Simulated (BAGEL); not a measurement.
# GaH2BrCl− (SMILES [Cl][GaH2-][Br]) at HF/STO-3G (density fitting with qzvpp-jkfit)

What is the energy change on altering one bond length of GaH2BrCl− at HF/STO-3G (density fitting with qzvpp-jkfit)? 

The results are computed with BAGEL 1.2.2.

7 further runs of the same task are left out: 5 that didn't finish, 2 set aside as unsound or not needed. Runs told in other sessions of the task aren't counted.

### Step 1. The system as given

GaH2BrCl− has 5 atoms, charge -1, and is taken as a singlet. SMILES: `[Cl][GaH2-][Br]`. Geometry: a GFN2-xTB relaxation, a rough one for these elements and not checked as a minimum.

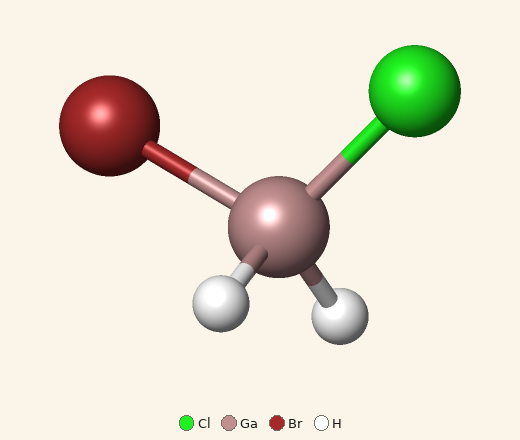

Viewed from a chosen angle; chlorine green, gallium pink, bromine red, hydrogen white.

### Step 2. The energy at HF/STO-3G (density fitting with qzvpp-jkfit)

The input, job.json:

```json
{ "bagel": [

{
  "title": "molecule",
  "basis": "sto-3g",
  "df_basis": "qzvpp-jkfit",
  "angstrom": "true",
  "geometry": [
    { "atom": "Cl", "xyz": [   -1.629090,   -0.391110,    1.270210 ] },
    { "atom": "Ga", "xyz": [   -0.057620,    0.132860,   -0.085540 ] },
    { "atom": "Br", "xyz": [    1.749250,   -1.296680,    0.169090 ] },
    { "atom": "H", "xyz": [   -0.540440,   -0.026610,   -1.575910 ] },
    { "atom": "H", "xyz": [    0.477900,    1.581530,    0.222150 ] }
  ]
},
{
  "title": "hf",
  "charge": -1
},
{
  "title": "print",
  "file": "orbitals.molden",
  "orbitals": "true"
}

]}
```

Launch:

```
$ BAGEL_NUM_THREADS=1 BAGEL job.json > job.out
```

Standard output:

```text
* using 1 threads per process

  ===============================================================
  ===============================================================

  *** Geometry ***

  { "atom" : "Cl", "xyz" : [     -3.078534,     -0.739091,      2.400349 ] },
  { "atom" : "Ga", "xyz" : [     -0.108886,      0.251069,     -0.161647 ] },
  { "atom" : "Br", "xyz" : [      3.305603,     -2.450370,      0.319534 ] },
  { "atom" : "H", "xyz" : [     -1.021284,     -0.050286,     -2.978038 ] },
  { "atom" : "H", "xyz" : [      0.903100,      2.988659,      0.419803 ] },

  Number of auxiliary basis functions:      696

  Since a DF basis is specified, we compute 2- and 3-index integrals:
    o Being stored without compression. Storage requirement is 0.012 GB

  Number of basis functions:       47
  Number of electrons      :       85

    * METHOD: MOLECULE                             0.43

  *** RHF ***

  === Nuclear Repulsion ===
   502.5093280532

      * DIIS with orbital gradients will be used.

  === RHF iteration (sto-3g) ===
      0      -4901.34051117          0.00439826           0.11
      1      -4901.37400439          0.00131783           0.10
      2      -4901.37814798          0.00037725           0.10
      3      -4901.37845613          0.00011175           0.11
      4      -4901.37850119          0.00005002           0.11
      5      -4901.37851300          0.00000733           0.11
      6      -4901.37851318          0.00000261           0.10
      7      -4901.37851321          0.00000111           0.10
      8      -4901.37851321          0.00000025           0.10
      9      -4901.37851321          0.00000008           0.11
     10      -4901.37851321          0.00000002           0.10
     11      -4901.37851321          0.00000001           0.10
    * SCF iteration converged.

    * Permanent dipole moment:
           (   -0.750860,     0.236527,     0.211803) a.u.

    * METHOD: HF                                   1.51

    * METHOD: PRINT                                0.01

  ===============================================================
```

Wall time 2.1 s (1 thread of Arm Neoverse V1, shared host); peak memory 0.12 GiB.

### Step 3. The distorted shape

The input, input.json:

```json
{ "bagel": [

{
  "title": "molecule",
  "basis": "sto-3g",
  "df_basis": "qzvpp-jkfit",
  "angstrom": true,
  "geometry": [
    { "atom": "Cl", "xyz": [      -3.797306,       1.324316,       0.964658 ] },
    { "atom": "Ga", "xyz": [      -2.225836,       1.848286,      -0.391092 ] },
    { "atom": "Br", "xyz": [       1.749250,      -1.296680,       0.169090 ] },
    { "atom": "H", "xyz": [      -2.708656,       1.688816,      -1.881462 ] },
    { "atom": "H", "xyz": [      -1.690316,       3.296956,      -0.083402 ] }
  ]
},

{
  "title": "hf",
  "charge": -1
},

{
  "title": "print",
  "file": "orbitals.molden",
  "orbitals": true
}

]}
```

Launch:

```
$ BAGEL_NUM_THREADS=1 BAGEL input.json > input.out
```

Standard output:

```text
* using 1 threads per process

  ===============================================================
  ===============================================================

  *** Geometry ***

  { "atom" : "Cl", "xyz" : [     -7.175868,      2.502595,      1.822939 ] },
  { "atom" : "Ga", "xyz" : [     -4.206220,      3.492754,     -0.739057 ] },
  { "atom" : "Br", "xyz" : [      3.305603,     -2.450370,      0.319534 ] },
  { "atom" : "H", "xyz" : [     -5.118618,      3.191400,     -3.555448 ] },
  { "atom" : "H", "xyz" : [     -3.194234,      6.230344,     -0.157607 ] },

  Number of auxiliary basis functions:      696

  Since a DF basis is specified, we compute 2- and 3-index integrals:
    o Being stored without compression. Storage requirement is 0.012 GB

  Number of basis functions:       47
  Number of electrons      :       85

    * METHOD: MOLECULE                             0.39

  *** RHF ***

  === Nuclear Repulsion ===
   327.1136108862

      * DIIS with orbital gradients will be used.

  === RHF iteration (sto-3g) ===
      0      -4901.14704439          0.00477521           0.11
      1      -4901.18118479          0.00131507           0.10
      2      -4901.18451943          0.00057097           0.10
      3      -4901.18531087          0.00031094           0.10
      4      -4901.18575192          0.00021640           0.10
      5      -4901.18614238          0.00009811           0.10
      6      -4901.18619954          0.00004452           0.10
      7      -4901.18621098          0.00002068           0.10
      8      -4901.18621444          0.00001273           0.10
      9      -4901.18621575          0.00000923           0.10
     10      -4901.18621620          0.00000787           0.10
     11      -4901.18621660          0.00000672           0.10
     12      -4901.18621726          0.00000454           0.10
     13      -4901.18621760          0.00000286           0.10
     14      -4901.18621768          0.00000234           0.10
     15      -4901.18621772          0.00000179           0.10
     16      -4901.18621776          0.00000126           0.10
     17      -4901.18621778          0.00000097           0.10
     18      -4901.18621779          0.00000066           0.10
     19      -4901.18621780          0.00000045           0.10
     20      -4901.18621780          0.00000036           0.10
     21      -4901.18621780          0.00000030           0.10
     22      -4901.18621780          0.00000016           0.10
     23      -4901.18621780          0.00000008           0.10
     24      -4901.18621780          0.00000007           0.10
     25      -4901.18621780          0.00000005           0.10
     26      -4901.18621780          0.00000004           0.10
     27      -4901.18621780          0.00000003           0.10
     28      -4901.18621780          0.00000002           0.10
     29      -4901.18621780          0.00000001           0.10
     30      -4901.18621780          0.00000000           0.10
    * SCF iteration converged.

    * Permanent dipole moment:
           (    3.538219,    -2.921885,     0.607133) a.u.

    * METHOD: HF                                   3.39

    * METHOD: PRINT                                0.01

  ===============================================================
```

Wall time 3.9 s (1 thread of Arm Neoverse V1, shared host); peak memory 0.12 GiB.

### Step 4. Outcome

Level: HF/STO-3G (density fitting with qzvpp-jkfit).

| quantity | value |
| --- | --- |
| first shape: total energy | -4901.37851 Eh |
| first shape: HOMO energy | -1.00 eV |
| first shape: LUMO energy | 15.81 eV |
| first shape: HOMO–LUMO gap (to an unbound level, set by the basis) | 16.82 eV |
| distorted shape: total energy | -4901.18622 Eh |
| distorted shape: HOMO energy | 2.22 eV |
| distorted shape: LUMO energy | 5.89 eV |
| distorted shape: HOMO–LUMO gap (to an unbound level, set by the basis) | 3.67 eV |
| energy change with the Ga2–Br3 bond stretched from 2.318 to 5.100 Å | 5.233 eV |

With the Ga2–Br3 bond stretched from 2.318 to 5.100 Å the energy rises by 5.23 eV (121 kcal/mol). The first shape isn't relaxed at this level, so the change isn't measured from a minimum. The minimal basis adds a large error of its own. The HOMO (distorted shape) lies at positive energy, 2.22 eV: the electron is unbound at this level or held by a compact basis; values depend on the basis.
